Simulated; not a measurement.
# Cost against accuracy in the optics of TiSe2 (model structure), part 2 of 2

Aim: to see which settings the spectrum of TiSe2 (model structure) depends on, and what each costs. The structure is a model built here, which may or may not match a known phase.

DFT, PBE, plane-wave PAW, default files, scalar-relativistic, independent-particle optical response without local fields.

So far. Step 4 (Line width, 0.3 eV): The strongest peak, at 1.12 eV before, now lies at 3.82 eV (another peak of like height takes the lead), in 68 % of the base run's time.

## (6) Sum at the mesh points, 16×16×1 (continued)

The absorbance of the free sheet has structure finer than the step of the table below, so its rows give means over 0.5 eV, whole bins alone (the curve runs from 0.3 to 12 eV). Peaks (eV: height): base run 1.10: 27.8, 2.60: 14.4, 3.80: 27.5, 4.75: 24.1, 5.50: 17.7, 7.90: 17.9, 9.85: 23.8; sum at the mesh points, 16×16×1 1.00: 25.8, 3.90: 27.4, 4.55: 25.2, 8.75: 24.5, 9.20: 25.6, 9.45: 26.8, 9.80: 25.0.

The runs together. The absorbance of the free sheet by photon energy; means over each step:

| photon energy (eV) | base run (%) | sum at the mesh points, 16×16×1 (%) |
| --- | --- | --- |
| 1.0 | 20.3 | 20.9 |
| 1.5 | 12.0 | 12.9 |
| 2.0 | 6.38 | 5.26 |
| 2.5 | 11.4 | 11.6 |
| 3.0 | 11.6 | 11.6 |
| 3.5 | 20.1 | 20.3 |
| 4.0 | 23.1 | 22.9 |
| 4.5 | 20.6 | 20.8 |
| 5.0 | 19.0 | 18.7 |
| 5.5 | 15.3 | 15.2 |
| 6.0 | 9.53 | 9.54 |
| 6.5 | 7.46 | 7.29 |
| 7.0 | 6.34 | 6.52 |
| 7.5 | 12.5 | 12.4 |
| 8.0 | 16.4 | 16.7 |
| 8.5 | 20.0 | 19.7 |
| 9.0 | 21.9 | 22.2 |
| 9.5 | 23.0 | 22.4 |
| 10.0 | 21.9 | 22.0 |
| 10.5 | 20.8 | 21.0 |
| 11.0 | 18.7 | 18.2 |
| 11.5 | 17.0 | 17.3 |

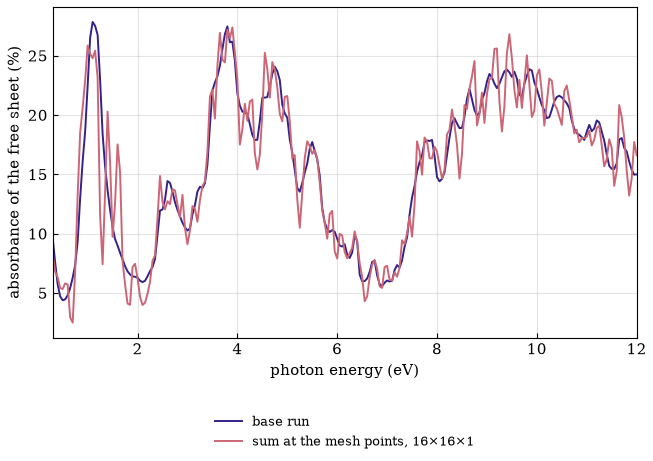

Absorbance of the free sheet, plotted against photon energy.

## (7) Functional PBEsol

Another local or semilocal functional on the same cell shows how much of the result is the choice of functional.

This step: DFT, PBEsol, plane-wave PAW, default files, scalar-relativistic, independent-particle optical response without local fields.

input.yaml reads:

```yaml
crystal:
  lattice:
    - [3.4835144184, 0.0, 0.0]
    - [-1.7417572092, 3.0168119808, 0.0]
    - [0.0, 0.0, 42.2577668147]
  atoms:
    - { symbol: Se, position: [0.0, 0.0, 0.2636810503] }
    - { symbol: Se, position: [0.6666666667, 0.3333333333, 0.1898125554] }
    - { symbol: Se, position: [0.0, 0.0, 0.4072361577] }
    - { symbol: Se, position: [0.3333333333, 0.6666666667, 0.333405415] }
    - { symbol: Ti, position: [0.3333333333, 0.6666666667, 0.2267955938] }
    - { symbol: Ti, position: [0.6666666667, 0.3333333333, 0.3701399658] }
  periodic: [true, true, false]
kpoints:
  mp_grid: { grid: [12, 12, 1] }
scf:
  occupations: { method: fermi_dirac, width: 0.1 }
hamiltonian:
  xc: pbesol
  pseudopotentials: { kind: paw }
output:
  optics:
    e_range: [0, 12]
    de: 0.05
    sigma: 0.05
    drude_damping: 0.1
    nscf_kmesh: { grid: [18, 18, 1] }
    bands: { spectra_wanted_up_to: 12 }
```

On the command line:

```console
> dft run input.yaml --threads 4 --pin off --max-ram 8192MiB --backend cpu --events-out ev --progress --plain --runs-dir out
```

Numbers of over 12 decimals in the logs are rounded to 6 here.

Output:

```text
[...]
Crystal: 6 atoms, lattice volume = 444.091 Å³
Basis set: ecut = 420 eV, 8667 PW (Γ)
Bands: 53, of which v1, the nominal top of the filled ones, is band 44 counted from 1 (43 counted from 0)
[...]
k-points: 19 of 144 (time reversal used)
[...]
SCF 1 converged in 12 iterations: F = -26651.385887 eV  dr2 = 8.52e-13
[...]
SCF converged after 12 iterations
Free energy (F): -26651.385887 eV
[...]
Fermi energy:    -5.421723 eV
[...]
(head of the table of spectra)
# intraband_term = drude
# n_periodic_directions = 2
[...]
# eps1_interband_at_0_completed(xx yy zz) = 26.556809 26.556809 9.825772
# k_sum = mesh_cells
# eps2_relative_error = 0.0016
# drude_weight_relative_error = 0.0024
# eps1_interband_at_0_relative_error = 0.0037
# f_sum_interband_n_eff(xx yy zz) = 37.668219 37.668219 38.733163
# f_sum_interband_n_eff_momentum_only(xx yy zz) = 33.311735 33.311735 34.360423
# fermi_ev = -5.408980
# fermi_mp_grid = 18 18 1
# fermi_mp_shift = 0 0 0
# occupation_method = fermi_dirac
# smearing_width_ev = 1e-1
# drude_damping_ev = 1e-1
[...]
# drude_plasma_energy_ev(xx yy zz) = 1.749100 1.749100 0.000000
# f_sum_intraband_n_eff(xx yy zz) = 0.985343 0.985343 0.000000
# f_sum_n_eff(xx yy zz) = 38.653561 38.653561 38.733163 of n_electrons = 88.000000
```

Wall time 9 min (4 threads of Intel Xeon Platinum 8175M at 2.50GHz (Skylake/Cascade Lake), shared host); peak memory 2.9 GiB; 27 min of CPU time.

This step gave:

| Quantity | Value |
| --- | --- |
| strongest absorbance peak | 1.084 eV |
| peak absorbance | 27.75 % |
| spectra valid up to | 20.06 eV |
| program's estimate of the k-sum error in Im epsilon | 0.16 % |
| electrons in the f-sum | 38.65 |

The absorbance of the free sheet has structure finer than the step of the table below, so its rows give means over 0.5 eV, whole bins alone (the curve runs from 0.3 to 12 eV). Peaks (eV: height): base run 1.10: 27.8, 2.60: 14.4, 3.80: 27.5, 4.75: 24.1, 5.50: 17.7, 7.90: 17.9, 9.85: 23.8; functional PBEsol 1.10: 27.7, 2.60: 14.8, 3.80: 27.4, 4.75: 24.2, 5.50: 17.7, 7.85: 18.8, 9.30: 23.9.

The runs together. The absorbance of the free sheet by photon energy; means over each step:

| photon energy (eV) | base run (%) | functional PBEsol (%) |
| --- | --- | --- |
| 1.0 | 20.3 | 21.0 |
| 1.5 | 12.0 | 11.5 |
| 2.0 | 6.38 | 6.46 |
| 2.5 | 11.4 | 11.7 |
| 3.0 | 11.6 | 11.7 |
| 3.5 | 20.1 | 19.9 |
| 4.0 | 23.1 | 23.0 |
| 4.5 | 20.6 | 20.3 |
| 5.0 | 19.0 | 19.4 |
| 5.5 | 15.3 | 15.6 |
| 6.0 | 9.53 | 9.81 |
| 6.5 | 7.46 | 7.74 |
| 7.0 | 6.34 | 6.88 |
| 7.5 | 12.5 | 13.2 |
| 8.0 | 16.4 | 17.6 |
| 8.5 | 20.0 | 20.7 |
| 9.0 | 21.9 | 22.1 |
| 9.5 | 23.0 | 22.6 |
| 10.0 | 21.9 | 21.4 |
| 10.5 | 20.8 | 20.4 |
| 11.0 | 18.7 | 18.4 |
| 11.5 | 17.0 | 16.7 |

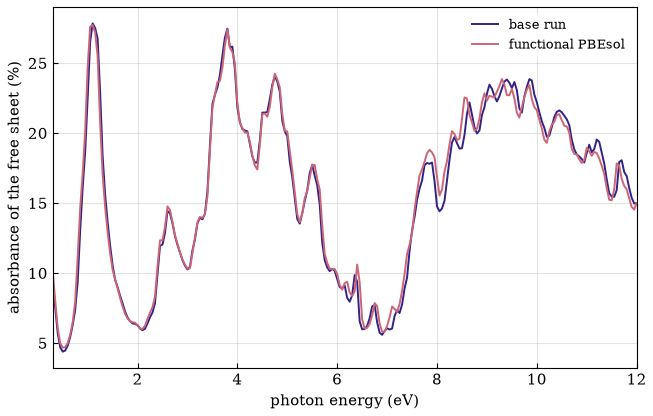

Absorbance of the free sheet, plotted against photon energy.

The strongest peak goes from 1.12 to 1.08 eV, at about the same cost.

## (8) What came out

```
strongest absorbance peak : 1.12 eV
peak absorbance           : 27.9 %
```

In the base run the highest peak of the absorbance, the carriers’ rise at the lowest energies apart, is 27.9 % of normally incident light, at 1.12 eV (E ∥ x, up to 12 eV). The carriers' damping of 0.1 eV is typed, not computed; it shapes the response at the lowest energies. The run has no spin polarisation; magnetic order or correlation, untested here, could change the spectrum. In the base run the cell is 42.3 Å high, and the in-plane polarisability is (ε − 1) times that height over 4π; a run in another cell uses its own height. The Fermi-Dirac width of 0.1 eV acts as an electron temperature of 1200 K in the carriers' term.

[Logs are printed without paths, hosts, clocks, repeated set-up lines and the standing remarks that a program may print on its own settings, such as how far it seeks lower states.]

[Hosts, paths, dates, database ids (printed as entryN), source tags and the programs' standing remarks are cut or masked in the printed files.]
